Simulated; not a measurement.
```
Mg Cd S
1.0
     4.14860    0.00000    0.00000
    -2.07430    3.59279    0.00000
     0.00000    0.00000   20.16663
Mg Cd S
2 4 6
Cartesian
  2.0743 1.1976 10.1277
  2.0743 1.1976 16.7651
  0.0000 2.3952 20.1172
  0.0000 2.3952 6.8466
  0.0000 2.3952 13.4856
  2.0743 1.1976 3.3942
  0.0000 2.3952 2.5198
  0.0000 2.3952 9.4154
  0.0000 2.3952 16.0526
  2.0743 1.1976 5.9649
  2.0743 1.1976 12.6007
  2.0743 1.1976 19.2382
```

Space group P3m1; a structure generated by program, which may or may not match a known phase.

The calculation used DFT PBE, scalar-relativistic, plane waves, PAW.

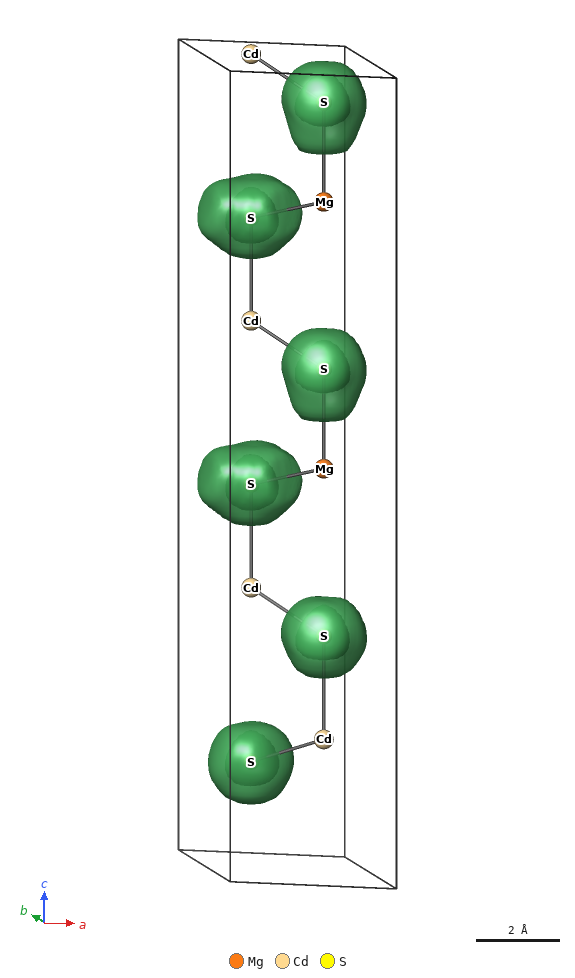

MgCd2S3. Isosurface of the electron localisation function at 0.8 (green), seen slightly off an axis. Only the valence region is drawn (cores and ρ < 0.01 e/Å³ removed). Sticks mark near contacts.

In a PAW calculation such maps are meaningful between the atoms, not at the nuclei.

**Where are the electrons localised?**

The ELF exceeds this value in six regions wrapped around S (the valence shell of each), counted in one cell of 12 atoms. Any copies at cell faces, edges or corners count once.

Values along some short contacts:
Mg–S (2.47 Å): the ELF peaks at about 0.90 in the valence shell of S, 0.9 Å from its nucleus, and falls to about 0.05 next to Mg: a closed-shell, largely ionic contact. Cd–S (2.55 Å): the ELF peaks at about 0.90 in the valence shell of S, 0.8 Å from its nucleus, and is about 0.35 at the midpoint.

Cost: a run of the PBE cell relaxation behind this (12 atoms in its input) took 2 min of wall time on one thread of Intel Xeon Platinum 8259CL (Skylake/Cascade Lake), with a peak memory of 0.69 GiB. Command: `dft run input.yaml --threads 1 --pin off --max-ram 2560MiB --backend cpu --events-out ev --progress --plain --runs-dir out`. The host was shared with other jobs. The program was a development build.
